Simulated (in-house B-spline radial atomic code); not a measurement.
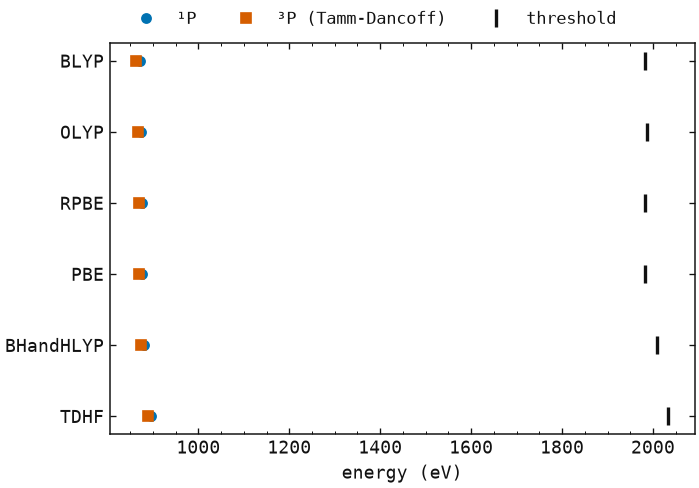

Pr³¹⁺ (Z = 59), configuration [Ar] 3d10. All runs are linear response, scalar-relativistic (spin-free X2C), without spin-orbit coupling, computed with an in-house B-spline radial code. The plot shows the lowest ¹P (full response) and ³P (Tamm-Dancoff) excitations, 3d→4p, by BHandHLYP, BLYP, OLYP, PBE, RPBE and TDHF, with each method's ionisation threshold.

How do the methods compare?

The ¹P energy runs from 871.3 eV (BLYP) to 895.4 eV (TDHF), the ³P energy from 863.7 eV (BLYP) to 888.2 eV (TDHF). The gap between the two (full singlet less Tamm-Dancoff triplet) is smallest for RPBE (6.44 eV) and largest for BHandHLYP (7.99 eV). The thresholds spread from 1982 eV to 2033 eV. Spin-orbit splitting, absent here, is large and would split and mix these terms.

Timing: 6 timed runs behind this took 0.8 to 1.3 s of wall time each (median 1.1 s), on one thread of Intel Xeon Platinum 8488C (Sapphire Rapids). The hosts were shared with other jobs.
